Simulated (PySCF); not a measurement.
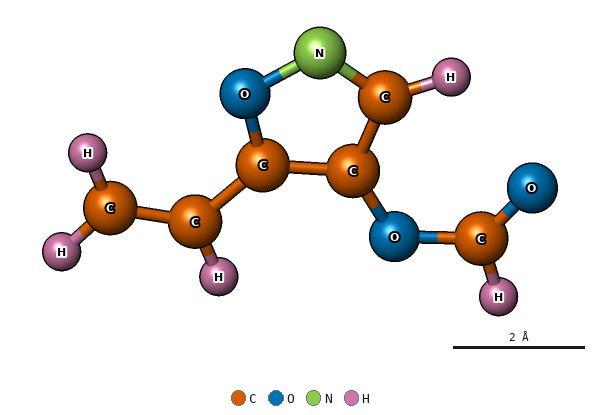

The structure (ball-and-stick view, seen at a tilt). Bond lengths as drawn: C–C 1.33 to 1.44 Å, C–H 1.07 to 1.10 Å, C–N 1.30 Å, C–O 1.19 to 1.37 Å and N–O 1.35 Å.

**NMR shielding calculation, with input and output: C₆H₅NO₃**

- system: C₆H₅NO₃, SMILES C=Cc1oncc1OC=O
- method: GIAO PBE0/def2-SVPD NMR shielding, non-relativistic, IEF-PCM tetrahydrofuran (PySCF 2.14.0)

The geometry comes from this level: GFN2-xTB. It belongs to a series of runs on one base structure; here: solvent tetrahydrofuran; PBE0/def2-SVPD. Figures and captions count atoms from 1; the log counts them from 0 in places.

**Input file**
```
{"job": {"kind": "nmr", "xc": "PBE0", "basis": "def2-SVPD", "solvent": "tetrahydrofuran", "pop": true}, "charge": 0, "multiplicity": 1}
C     -1.017187     0.255779     2.840547
C     -0.701707    -0.286859     1.669018
C     -0.114538     0.448787     0.580137
O      0.159490     1.758617     0.669606
N      0.700300     2.195252    -0.485800
C      0.775241     1.185389    -1.306534
C      0.265842     0.023160    -0.683338
O      0.128701    -1.270326    -1.125366
C      0.507428    -1.619460    -2.351143
O      0.989056    -0.924856    -3.192344
H     -1.455478    -0.329119     3.629152
H     -0.843351     1.299772     3.037075
H     -0.869572    -1.332675     1.455975
H      1.175832     1.300080    -2.292180
H      0.295528    -2.695552    -2.466717
```

The first line tells a small driver script what to run in PySCF; the rest is the geometry in Å.

Hardware: 1 CPU thread, shared host.

Launched with:
```bash
OMP_NUM_THREADS=1 python <driver script> task.json out
```

**The program's output**
```
coarse grid: 13936 points
cycle   1  E = -510.8501877431  dE =  2.091e+00  |g| = 8.446e-01  |ddm| = 8.465e+00
cycle   2  E = -510.5637990691  dE =  2.864e-01  |g| = 1.478e+00  |ddm| = 3.656e+00
cycle   3  E = -510.9830655782  dE = -4.193e-01  |g| = 2.118e-01  |ddm| = 2.364e+00
cycle   4  E = -510.9903276655  dE = -7.262e-03  |g| = 8.860e-02  |ddm| = 3.449e-01
cycle   5  E = -510.9917302623  dE = -1.403e-03  |g| = 1.406e-02  |ddm| = 1.324e-01
cycle   6  E = -510.9917666249  dE = -3.636e-05  |g| = 5.874e-03  |ddm| = 4.843e-02
cycle   7  E = -510.9917743616  dE = -7.737e-06  |g| = 1.554e-03  |ddm| = 1.346e-02
final grid: 138728 points
cycle   8  E = -511.0786412370  dE = -1.947e-05  |g| = 1.497e-02  |ddm| = 2.211e-01
cycle   9  E = -511.0785694717  dE =  7.177e-05  |g| = 2.490e-02  |ddm| = 5.984e-02
cycle  10  E = -511.0786822772  dE = -1.128e-04  |g| = 2.090e-03  |ddm| = 3.708e-02
cycle  11  E = -511.0786832232  dE = -9.460e-07  |g| = 4.030e-04  |ddm| = 3.840e-03
cycle  12  E = -511.0786832554  dE = -3.227e-08  |g| = 1.140e-04  |ddm| = 8.755e-04
cycle  13  E = -511.0786832577  dE = -2.274e-09  |g| = 5.966e-05  |ddm| = 2.982e-04
cycle  14  E = -511.0786832584  dE = -6.889e-10  |g| = 1.415e-05  |ddm| = 1.240e-04
```

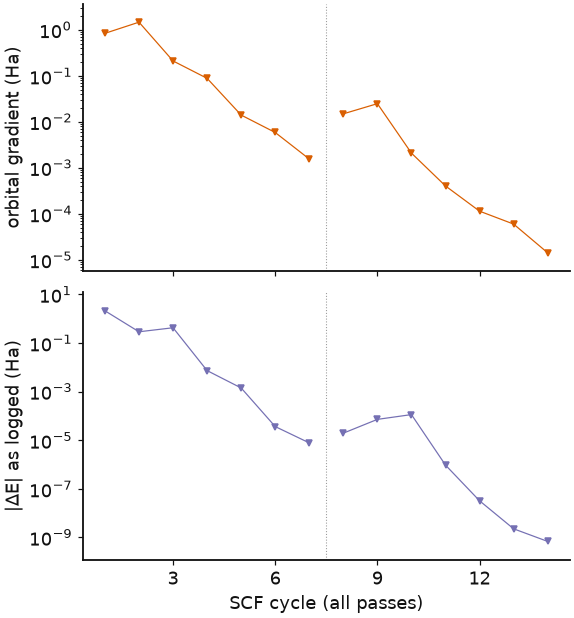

Convergence of the self-consistent field: orbital gradient and size of the energy change against the SCF cycle. The dotted line marks the change from a coarse to the final integration grid. The first 7 cycles use a coarse grid, the final grid takes over at cycle 8, and the field converges after 14 cycles in all.

```
converged SCF energy = -511.0786832584

GIAO shielding tensors (ppm)
atom      isotropic    diamagn.    paramagn.     s11        s22        s33       span
  0 C       75.584     270.157    -194.573    -27.228     65.421    188.558    215.786
  1 C       75.674     287.725    -212.051    -35.929     85.678    177.272    213.201
  2 C       37.800     273.398    -235.598    -15.486      9.930    118.955    134.441
  3 O       15.149     385.211    -370.063   -102.061    -67.489    214.996    317.057
  4 N      -90.886     266.043    -356.929   -298.428    -79.290    105.059    403.487
  5 C       55.001     251.589    -196.587    -32.169     53.653    143.520    175.689
  6 C       61.987     264.781    -202.794     14.226     58.184    113.552     99.326
  7 O      145.513     403.736    -258.223    -19.724    189.592    266.671    286.395
  8 C       39.422     246.560    -207.138    -54.448     83.943     88.772    143.220
  9 O      -49.172     391.368    -440.540   -320.153   -142.669    315.305    635.458
 10 H       25.706      20.680       5.026     23.671     24.864     28.584      4.912
 11 H       25.111      34.865      -9.754     22.753     23.326     29.254      6.501
 12 H       24.474      33.509      -9.036     21.646     22.771     29.004      7.358
 13 H       22.380      25.925      -3.545     18.953     21.207     26.980      8.027
 14 H       23.395      30.531      -7.135     18.330     24.388     27.467      9.137
```

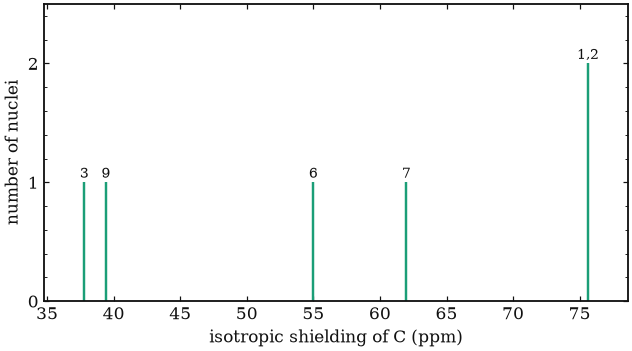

Isotropic shieldings of the carbon nuclei in this fixed geometry, labelled by atom number; shielding grows to the right, so chemical shift grows to the left. The least shielded is C3 (37.8 ppm), the most shielded C2 (75.7 ppm).

**Summary**

```json
{"quantity": "outcome", "value": "converged"}
{"quantity": "total energy", "value": "−511.078683 hartree"}
{"quantity": "HOMO", "value": "−7.02 eV"}
{"quantity": "LUMO", "value": "−1.75 eV"}
{"quantity": "dipole moment", "value": "4.80 D"}
{"quantity": "isotropic shielding, C", "value": "37.8 to 75.7 ppm"}
{"quantity": "isotropic shielding, O", "value": "−49.2 to 145.5 ppm"}
{"quantity": "isotropic shielding, N", "value": "−90.9 ppm"}
{"quantity": "isotropic shielding, H", "value": "22.4 to 25.7 ppm"}
{"quantity": "wall time", "value": "42 s"}
{"quantity": "peak memory", "value": "1.1 GiB"}
```

**Notes**

Settings chosen away from the usual ones: solvent tetrahydrofuran; PBE0/def2-SVPD.

Hardware: one thread of Intel Xeon Platinum 8559C. The machine was shared with other jobs.
